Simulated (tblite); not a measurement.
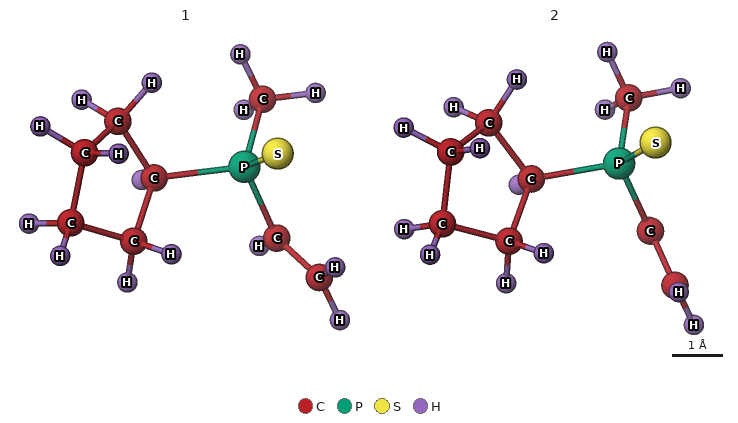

Two geometries of C8H15PS, drawn at one scale. One is the start of a relaxation, the other its converged end. A ball-and-stick model, seen at a tilt.

All numbers below come from GFN2-xTB geometry optimisation, gas phase (tblite 0.8.0). 

**Which of the two is the end point?**

Structure 1 is the relaxed one. The atom that moves furthest after the best rigid fit is an H atom (0.72 Å). By element the largest moves are H 0.72 Å, C 0.32 Å, S 0.29 Å, P 0.14 Å. Among the contacts that change: C–P 1.816 → 1.859 Å, C–P 1.804 → 1.841 Å, C–P 1.789 → 1.820 Å, P–S 1.959 → 1.936 Å. Bond angles that change, for instance: C–P–S 120.5° → 115.5°, P–C–C 114.4° → 109.6°, C–C–H 118.7° → 122.8°. Among other motions, torsion angles change about C–P by about 30°. After 106 geometry steps the energy has fallen by 4.46 kcal/mol.

Run time: the GFN2-xTB geometry optimisation behind this (25 atoms in its input) took 1.3 s on one thread of Arm Neoverse V1, with a peak memory of 0.17 GiB. The host was shared, so the time is rough.
